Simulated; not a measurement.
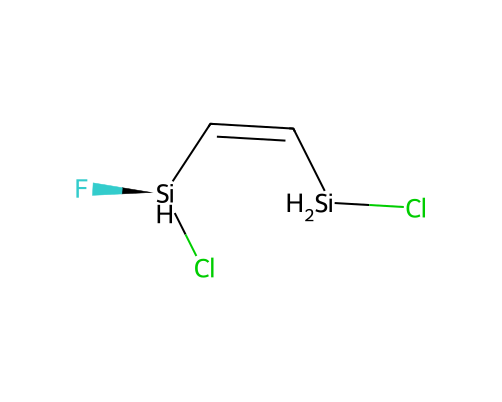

Computed geometry: PBE0-D4/def2-TZVP optimisation. No frequency run is at hand to confirm it as a minimum. Level of theory: RKS PBE-D4/def2-TZVPP.

Computed properties:

The species is C2H5Cl2FSi2 (`F[Si@H](Cl)/C=C\[SiH2]Cl`).
- dipole moment: 1.20 D
- HOMO energy (Kohn–Sham orbital): −7.35 eV
- LUMO energy (Kohn–Sham orbital): −2.77 eV
- HOMO–LUMO gap: 4.58 eV
- dispersion correction: −39.3 kJ/mol

Cost: the PBE-D4/def2-TZVPP single point behind this (12 atoms in its input) took 71 s (wall time) on one NVIDIA H100 GPU, with 2 threads (processor not recorded). The GPU was shared with other jobs. The program was a development build.
